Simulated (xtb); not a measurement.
# BSiNH$_{3}$F: calculation of the molecule and its ions (part 1 of 2)

System: BSiNH$_{3}$F, SMILES FB1N[SiH2]1.
Method: GFN1-xTB (xtb 6.7.1 later snapshot).

The geometry was optimised with GFN2-xTB.

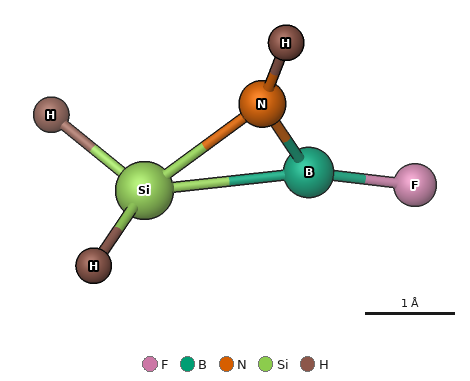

Fig. 1: The structure (ball-and-stick view, seen at a tilt).

**Input file (struc.xyz)**
```
7

F     -0.86523000    -2.14623000     0.80040000
B     -0.46283000    -0.95374000     0.38529000
N      0.70464000    -0.47174000    -0.16959000
Si    -0.42840000     0.90718000    -0.03265000
H      1.62216000    -0.77291000    -0.45535000
H     -0.70276000     1.48285000    -1.35030000
H      0.13244000     1.95459000     0.82220000
```

Machine: 1 thread of Arm Neoverse V1, 24 GiB of memory available, shared host.

Launched with:
```bash
xtb struc.xyz --acc 100 --chrg 0 --vipea --gfn 2 > struc.out 2> xtb.err
```

**Output**
```
* xtb version 6.7.1
   ID    Z sym.   atoms
    1    9 F      1
    2    5 B      2
    3    7 N      3
    4   14 Si     4
    5    1 H      5-7

           -------------------------------------------------
          |                Calculation Setup                |
           -------------------------------------------------

          program call               : xtb struc.xyz --acc 100 --chrg 0 --vipea --gfn 2
          coordinate file            : struc.xyz
          omp threads                :                     1

           -------------------------------------------------
          |                 G F N 1 - x T B                 |
           -------------------------------------------------

      * Hamiltonian:
        H0-scaling (s, p, d)           1.850000    2.250000    2.000000
        zeta-weighting                 0.000000
      * Dispersion:
        s8                             2.400000
        a1                             0.630000
        a2                             5.000000
        s9                             0.000000
      * Repulsion:
        kExp                           1.500000
        rExp                           1.000000
      * Coulomb:
        alpha                          2.000000
        third order                    atomic
        anisotropic                    false
      * Halogen bond correction:
        rad-scale                      1.300000
        damping                        0.440000

          ...................................................
          :                      SETUP                      :
          :.................................................:
          :  # basis functions                  28          :
          :  # atomic orbitals                  27          :
          :  # shells                           15          :
          :  # electrons                        22          :
          :  # halogen bonds                     0          :
          :  max. iterations                   250          :
          :  Hamiltonian                  GFN1-xTB          :
          :  restarted?                      false          :
          :  GBSA solvation                  false          :
          :  PC potential                    false          :
          :  electronic temp.          300.0000000     K    :
          :  accuracy                  100.0000000          :
          :  -> integral cutoff          0.2000000E+02      :
          :  -> integral neglect         0.1000000E-05      :
          :  -> SCF convergence          0.1000000E-03 Eh   :
          :  -> wf. convergence          0.2000000E-02 e    :
          :  Broyden damping             0.4000000          :
          :  net charge                          0          :
          :  unpaired electrons                  0          :
          ...................................................

 iter      E             dE          RMSdq      gap      omega  full diag
   1    -13.2977811 -0.132978E+02  0.755E+00    3.97       0.0  T
   2    -13.3638567 -0.660756E-01  0.453E+00    4.31       1.0  T
   3    -13.3636884  0.168261E-03  0.132E+00    4.17       1.0  T
   4    -13.3657325 -0.204409E-02  0.233E-01    4.26       1.0  T
   5    -13.3660211 -0.288549E-03  0.433E-02    4.28       1.0  T
   6    -13.3660284 -0.731484E-05  0.749E-03    4.28       5.0  T
   7    -13.3660284 -0.568297E-07  0.317E-03    4.28      11.9  T

   *** convergence criteria satisfied after 7 iterations ***

         #    Occupation            Energy/Eh            Energy/eV
      -------------------------------------------------------------
         1        2.0000           -0.8326983             -22.6589
       ...           ...                  ...                  ...
         5        2.0000           -0.5484415             -14.9239
         6        2.0000           -0.5441021             -14.8058
         7        2.0000           -0.5351787             -14.5630
         8        2.0000           -0.4772942             -12.9878
         9        2.0000           -0.4623122             -12.5802
        10        2.0000           -0.4421798             -12.0323
        11        2.0000           -0.3963528             -10.7853 (HOMO)
        12                         -0.2391239              -6.5069 (LUMO)
        13                         -0.2380357              -6.4773
        14                         -0.1562278              -4.2512
        15                         -0.1381372              -3.7589
        16                         -0.0833621              -2.2684
       ...                                ...                  ...
        27                          1.5161577              41.2568
      -------------------------------------------------------------
                  HL-Gap            0.1572289 Eh            4.2784 eV
             Fermi-level           -0.3177384 Eh           -8.6461 eV

 SCC (total)                   0 d,  0 h,  0 min,  0.004 sec
 SCC setup                      ...        0 min,  0.000 sec (  1.593%)
 Dispersion                     ...        0 min,  0.000 sec (  0.744%)
 classical contributions        ...        0 min,  0.000 sec (  0.166%)
 integral evaluation            ...        0 min,  0.001 sec ( 24.254%)
 iterations                     ...        0 min,  0.001 sec ( 31.647%)
 molecular gradient             ...        0 min,  0.002 sec ( 38.143%)
 printout                       ...        0 min,  0.000 sec (  3.088%)

         :::::::::::::::::::::::::::::::::::::::::::::::::::::
         ::                     SUMMARY                     ::
         :::::::::::::::::::::::::::::::::::::::::::::::::::::
         :: total energy             -13.255622394564 Eh    ::
         :: gradient norm              0.066625037912 Eh/a0 ::
         :: HOMO-LUMO gap              4.278416853680 eV    ::
         ::.................................................::
         :: SCC energy               -13.366028445487 Eh    ::
         :: -> electrostatic           0.033659074484 Eh    ::
         :: repulsion energy           0.112106170790 Eh    ::
         :: dispersion energy         -0.001700119867 Eh    ::
         :: halogen bond corr.         0.000000000000 Eh    ::
         :: add. restraining           0.000000000000 Eh    ::
         :: total charge              -0.000000000000 e     ::
         :::::::::::::::::::::::::::::::::::::::::::::::::::::

           -------------------------------------------------
          |        vertical delta SCC IP calculation        |
           -------------------------------------------------

 iter      E             dE          RMSdq      gap      omega  full diag
   1    -12.8423508 -0.128424E+02  0.167E+00    4.28       0.0  T
   2    -12.8555470 -0.131962E-01  0.124E+00    4.00       1.0  T
   3    -12.8567950 -0.124794E-02  0.828E-01    3.92       1.0  T
   4    -12.8567729  0.220692E-04  0.192E-01    3.85       1.0  T
   5    -12.8569090 -0.136135E-03  0.649E-02    3.88       1.0  T
   6    -12.8569340 -0.249380E-04  0.232E-02    3.88       1.6  T
   7    -12.8569375 -0.351608E-05  0.623E-03    3.88       6.1  T
   8    -12.8569376 -0.113038E-06  0.162E-03    3.88      23.3  T
     SCC iter.                  ...        0 min,  0.001 sec
     gradient                   ...        0 min,  0.002 sec
------------------------------------------------------------------------
empirical IP shift (eV):    4.8455
delta SCC IP (eV):    9.0076
------------------------------------------------------------------------
           -------------------------------------------------
          |        vertical delta SCC EA calculation        |
           -------------------------------------------------

 iter      E             dE          RMSdq      gap      omega  full diag
   1    -13.4091356 -0.134091E+02  0.337E+00    0.43       0.0  T
   2    -13.4874848 -0.783491E-01  0.340E+00    0.21       1.0  T
   3    -13.4901452 -0.266044E-02  0.227E+00    0.04       1.0  T
   4    -13.4999753 -0.983009E-02  0.235E+00    0.44       1.0  T
   5    -13.5115749 -0.115997E-01  0.188E+00    0.62       1.0  T
   6    -13.5192703 -0.769539E-02  0.164E+00    0.69       1.0  T
   7    -15.1506395 -0.163137E+01  0.658E+00    1.28       1.0  T
   8    -13.6497648  0.150087E+01  0.245E+00    1.14       1.0  T
   9    -13.6564338 -0.666897E-02  0.250E+00    1.15       1.0  T
  10    -13.5385437  0.117890E+00  0.166E+00    0.82       1.0  T
  11    -13.5192634  0.192803E-01  0.149E+00    0.66       1.0  T
  12    -13.5141081  0.515530E-02  0.156E+00    0.61       1.0  T
  13    -13.5059111  0.819696E-02  0.272E+00    0.61       1.0  T
  14    -13.5056376  0.273561E-03  0.328E+00    0.67       1.0  T
  15    -13.5061270 -0.489453E-03  0.270E+00    0.61       1.0  T
  16    -13.5075855 -0.145849E-02  0.225E+00    0.56       1.0  T
  17    -13.5151564 -0.757092E-02  0.136E+00    0.56       1.0  T
  18    -13.5444097 -0.292533E-01  0.150E+00    0.83       1.0  T
  19    -13.5368549  0.755477E-02  0.141E+00    0.78       1.0  T
  20    -13.5298996  0.695534E-02  0.133E+00    0.72       1.0  T
  21    -13.5151015  0.147981E-01  0.132E+00    0.54       1.0  T
  22    -13.5950398 -0.799383E-01  0.709E+00    0.96       1.0  T
  23   -205.1302413 -0.191535E+03  0.607E+01    0.12       1.0  T
  24   -206.9284632 -0.179822E+01  0.615E+01    0.09       1.0  T
  25   -207.0620152 -0.133552E+00  0.616E+01    0.09       1.0  T
  26   -196.3557833  0.107062E+02  0.857E+01    0.15       1.0  T
  27   -209.1527586 -0.127970E+02  0.415E+01    0.51       1.0  T
  28   -180.3158551  0.288369E+02  0.551E+01    8.87       1.0  T
  29   -181.7685135 -0.145266E+01  0.513E+01    4.99       1.0  T
  30    -13.6939233  0.168075E+03  0.881E+00    1.91       1.0  T
  31   -180.9797323 -0.167286E+03  0.554E+01    7.30       1.0  T
  32   -206.7024956 -0.257228E+02  0.418E+01    1.08       1.0  T
  33   -196.4692332  0.102333E+02  0.462E+01    0.98       1.0  T
  34   -208.3281398 -0.118589E+02  0.397E+01    0.93       1.0  T
  35   -194.8597450  0.134684E+02  0.467E+01    0.84       1.0  T
  36   -197.9225682 -0.306282E+01  0.438E+01    2.09       1.0  T
  37   -182.2847876  0.156378E+02  0.547E+01    2.62       1.0  T
  38   -180.4166853  0.186810E+01  0.601E+01    6.75       1.0  T
  39   -179.2251640  0.119152E+01  0.684E+01   13.40       1.0  T
  40   -178.8699843  0.355180E+00  0.735E+01   17.45       1.0  T
  41   -178.9875841 -0.117600E+00  0.723E+01   15.73       1.0  T
  42   -212.1863054 -0.331987E+02  0.303E+01    0.04       1.0  T
  43   -210.7015646  0.148474E+01  0.718E+01    0.21       1.0  T
  44   -177.6897741  0.330118E+02  0.145E+02   58.84       1.0  T
  45   -178.8821422 -0.119237E+01  0.116E+02   16.88       1.0  T
  46    -22.7069416  0.156175E+03  0.267E+01    1.84       1.0  T
  47   -178.0409273 -0.155334E+03  0.109E+02   43.49       1.0  T
  48   -193.8699998 -0.158291E+02  0.532E+01    4.99       1.0  T
  49   -211.8811972 -0.180112E+02  0.724E+01    0.02       1.0  T
  50   -180.7445064  0.311367E+02  0.103E+02    6.83       1.0  T
  51   -184.0952796 -0.335077E+01  0.986E+01    1.32       1.0  T
  52    -25.4357692  0.158660E+03  0.276E+01    1.24       1.0  T
  53   -191.4137317 -0.165978E+03  0.695E+01    5.51       1.0  T
  54    -18.3504964  0.173063E+03  0.307E+01    3.56       1.0  T
  55   -213.1724895 -0.194822E+03  0.332E+01    0.08       1.0  T
  56   -210.8511034  0.232139E+01  0.666E+01    0.02       1.0  T
  57   -179.8866022  0.309645E+02  0.106E+02    9.78       1.0  T
  58   -212.4963792 -0.326098E+02  0.760E+01    0.02       1.0  T
  59    -13.9737707  0.198523E+03  0.417E+01    2.55       1.0  T
  60   -213.2071934 -0.199233E+03  0.276E+01    0.36       1.0  T
  61     -9.7264824  0.203481E+03  0.294E+01    1.24       1.0  T
  62     -5.9705412  0.375594E+01  0.258E+01    0.76       1.0  T
  63   -205.9467769 -0.199976E+03  0.638E+01    1.49       1.0  T
  64   -208.0149276 -0.206815E+01  0.720E+01    0.42       1.0  T
  65   -178.7115333  0.293034E+02  0.991E+01   18.40       1.0  T
  66   -200.2116318 -0.215001E+02  0.818E+01    1.56       1.0  T
  67   -211.4236430 -0.112120E+02  0.283E+01    0.00       1.0  T
  68   -213.0907160 -0.166707E+01  0.200E+01    0.06       1.0  T
  69     -1.9133068  0.211177E+03  0.332E+01    2.69       1.0  T
  70   -213.1339942 -0.211221E+03  0.265E+01    0.11       1.0  T
  71    -10.7879859  0.202346E+03  0.460E+01    2.42       1.0  T
  72   -190.1000526 -0.179312E+03  0.736E+01    1.59       1.0  T
  73   -206.9081973 -0.168081E+02  0.710E+01    0.45       1.0  T
  74     -2.4218804  0.204486E+03  0.298E+01    2.38       1.0  T
  75   -213.1389274 -0.210717E+03  0.448E+01    0.29       1.0  T
  76    -12.9259190  0.200213E+03  0.366E+01    1.95       1.0  T
  77   -213.1628059 -0.200237E+03  0.287E+01    0.18       1.0  T
  78   -210.3585738  0.280423E+01  0.690E+01    0.05       1.0  T
  79   -177.8006622  0.325579E+02  0.107E+02   32.41       1.0  T
  80   -200.4538403 -0.226532E+02  0.829E+01    1.72       1.0  T
  81   -207.6829810 -0.722914E+01  0.312E+01    0.00       1.0  T
  82   -212.9658159 -0.528283E+01  0.169E+01    0.02       1.0  T
  83     -6.4005651  0.206565E+03  0.350E+01    2.03       1.0  T
```

The xtb run behind this (7 atoms in its input) took 0.18 s on one thread of Arm Neoverse V1. The machine was shared with other jobs, which can slow a run.
